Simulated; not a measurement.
# CH2S2 (SMILES S=CS): what the fields show

```yaml
atoms:
  - { symbol: C, position_ang: [0.6551, -0.0156, -1.0124] }
  - { symbol: S, position_ang: [0.0187, -0.3911, 0.5458] }
  - { symbol: S, position_ang: [1.9607, 0.8987, -1.2533] }
  - { symbol: H, position_ang: [0.0940, -0.4540, -1.8385] }
  - { symbol: H, position_ang: [-1.0162, -1.1454, 0.1317] }
```

Geometry: PBE0-D4/def2-TZVP.

Method: isolated molecule in a Gaussian basis; Kohn-Sham density functional theory, functional PBE0.

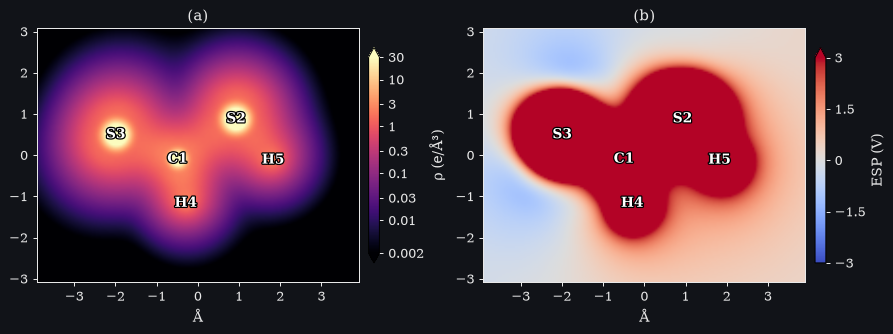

Figure 1. (a) total electron density; (b) molecular electrostatic potential on the molecular plane.

Question: What do the fields say about this system?

Answer: The plane passes through C, S and H nuclei. C–S (1.61 Å): the density is about 1.7 e/Å³ at the midpoint. C–H (1.09 Å): ρ is about 2.1 e/Å³ halfway. C–S (1.72 Å): the density is about 1.5 e/Å³ at the midpoint. S–H (1.35 Å): ρ at the midpoint is about 1.5 e/Å³. In this plane, outside the dense part of the molecule, the potential is most negative (−1.1 V) near S3.

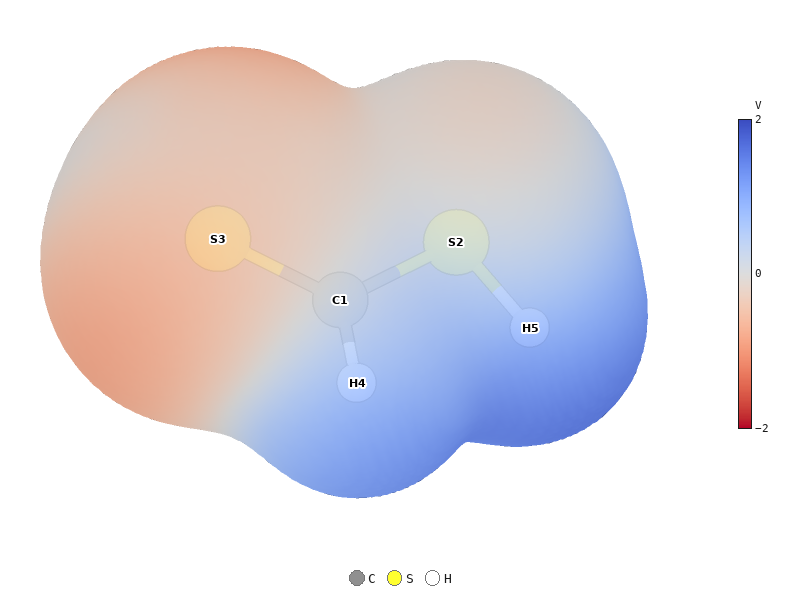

Figure 2. The molecular electrostatic potential painted on the density surface at 0.001 e/bohr³, seen at a tilt; red is negative and blue positive.

Question: Describe the electrostatic potential map.

Answer: The most negative region (about −0.9 V) lies over S3, the most positive (about +1.5 V) over H5.

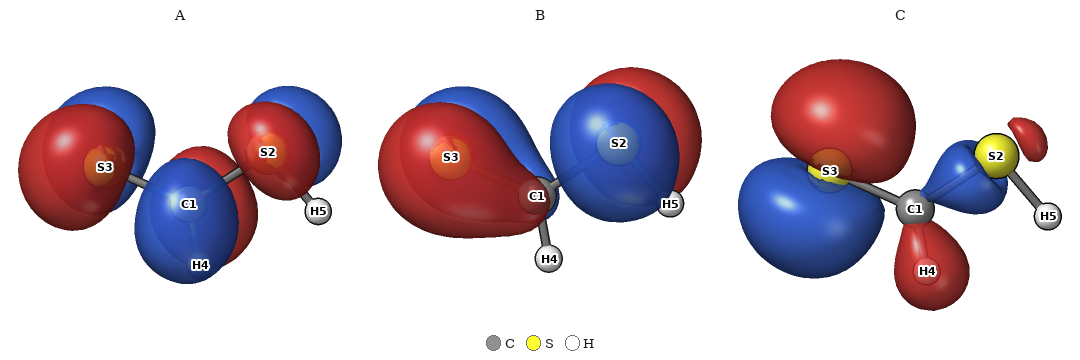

Figure 3. Three frontier orbitals at ±0.1 Å⁻³ᐟ² (red and blue are the two phases), in no order.

Question: Which picture is the HOMO−1, the HOMO and the LUMO?

Answer: B is the HOMO−1 (−7.56 eV). By Hirshfeld shares it lies mainly on S2 (about 45 %), S3 (about 40 %) and C1 (about 10 %); it changes sign across the molecular plane (π type). C is the HOMO (−6.77 eV). It lies mainly on S3 (about 80 %), C1 (about 10 %) and S2 (about 5 %); it is symmetric in the molecular plane (an in-plane orbital: σ, lone-pair or in-plane π type); largely a lone pair of S3. A is the LUMO (−2.35 eV). By Hirshfeld shares it lies mainly on S3 (about 40 %), C1 (about 35 %) and S2 (about 20 %); it changes sign across the molecular plane (π type); π-antibonding (a node) across C1–S2 and C1–S3.

Question: What is the HOMO–LUMO gap?

Answer: 4.42 eV between the orbital energies.

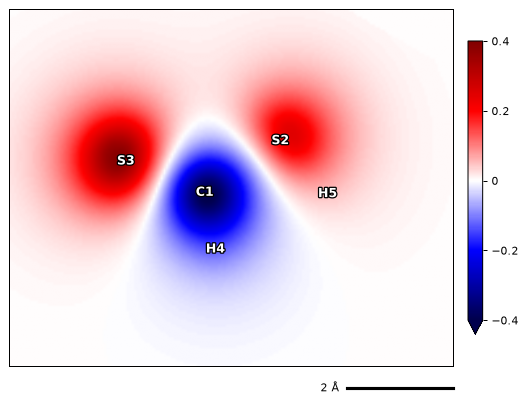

Figure 4. The LUMO on a plane 0.8 Å above the molecular plane (values in Å⁻³ᐟ²; the overall sign is arbitrary).

Question: Describe this orbital and give its energy.

Answer: By Hirshfeld shares it lies mainly on S3 (about 40 %), C1 (about 35 %) and S2 (about 20 %); it changes sign across the molecular plane (π type); π-antibonding (a node) across C1–S2 and C1–S3. Its energy is −2.35 eV.

The run behind this (5 atoms in its input) needed 2.4 s (wall time) on 2 threads of Arm Neoverse V1. Command: `dft run input.yaml --threads 2 --pin off --max-ram 4350MiB --events-out events.jsonl --progress --plain --runs-dir runs`. The host was shared, so the time is rough. The program was a development build.
